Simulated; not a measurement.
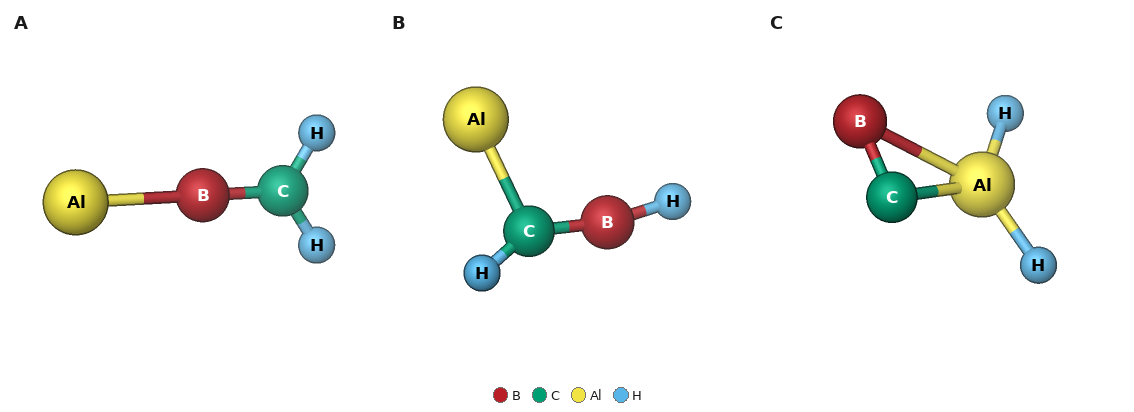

3 stationary structures of one formula. Geometries: PBE0-D4/def2-TZVP. Electronic energies: PBE-D4/def2-TZVPP, without zero-point energy. No frequency run is at hand to confirm each as a minimum.

Question: Which structure is the most stable?

Answer: B is lowest (Cs); A lies 96.5 kJ/mol above it, C lies 422.5 kJ/mol above it (Cs).

Time and hardware: 3 timed runs behind this (PBE-D4/def2-TZVPP; inputs of 5 atoms) needed 1 to 1.8 s of wall time each, on 2 threads of Arm Neoverse V1. The hosts were shared, so the times are rough. The program was a development build.
